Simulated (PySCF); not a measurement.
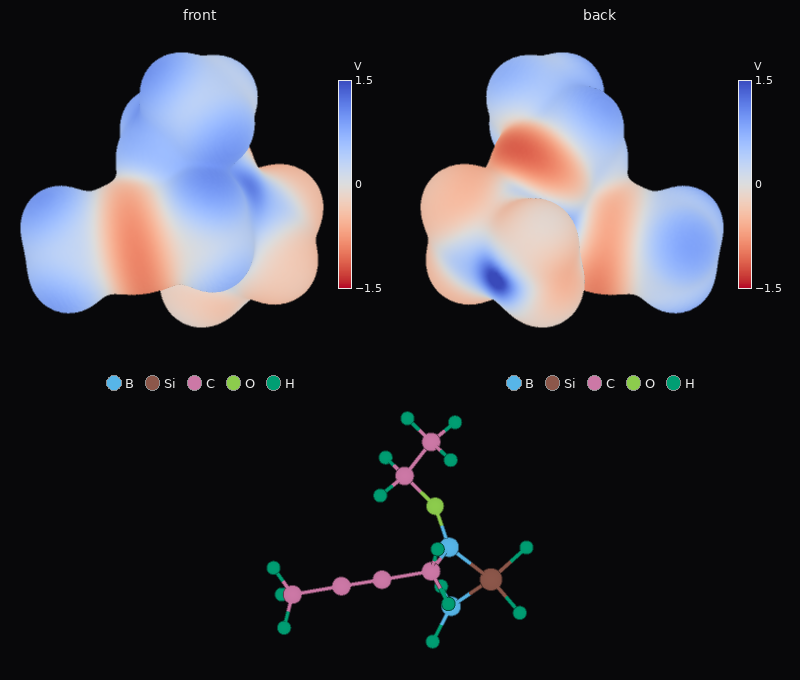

C₆H₁₄B₂OSi (SMILES B[SiH2]B(CC#CC)OCC). The molecular electrostatic potential painted on the density surface at 0.002 e/bohr³, seen from the front and from behind; red is negative and blue positive. The bare structure is drawn below in the same view.

Geometry: GFN2-xTB.

Computed with PySCF 2.14.0, PBE0/pcSseg-1, SCF density, gas phase, non-relativistic.

Input

```
{"job": {"kind": "nmr", "xc": "PBE0", "basis": "pcSseg-1"}, "charge": 0, "multiplicity": 1}
B     -0.347125     3.470083    -0.658034
Si    -1.398483     2.525259     0.676051
B     -0.833141     0.622452     0.531042
C      0.305840    -0.008269     1.487465
C      1.487339    -0.341042     0.712095
C      2.444974    -0.603272     0.038865
C      3.618622    -0.926627    -0.747468
O     -1.404114    -0.049334    -0.460889
C     -1.180265    -1.400477    -0.825550
C     -2.190023    -2.315784    -0.144622
H      0.747592     3.826254    -0.439279
H     -0.733772     3.614102    -1.754495
H     -1.207556     2.996689     2.069627
H     -2.865324     2.644838     0.530293
H     -0.051900    -0.921520     1.976081
H      0.597580     0.686090     2.279691
H      4.522399    -0.672874    -0.192625
H      3.635992    -1.992841    -0.976656
H      3.610593    -0.365836    -1.682859
H     -0.157693    -1.695508    -0.566364
H     -1.299351    -1.452751    -1.913055
H     -3.201913    -2.023454    -0.414057
H     -2.088797    -2.252463     0.936381
H     -2.023211    -3.343950    -0.454080
```

Run with:

```sh
OMP_NUM_THREADS=1 python probes_run.py task.json out
```

**Which sites attract a positive test charge, and which a negative one?**

A positive charge is drawn to the negative regions and a negative charge to the positive ones. The most negative region (about −1.1 V) lies over O8, the most positive (about +1.4 V) over B1. O8 is a likely acceptor of a hydrogen bond.

The PBE0/pcSseg-1 NMR shielding run behind this (24 atoms in its input) took 2.6 min of wall time on one thread of Arm Neoverse N1, with a peak memory of 1.1 GiB. The host was shared with other jobs, which can slow a run.
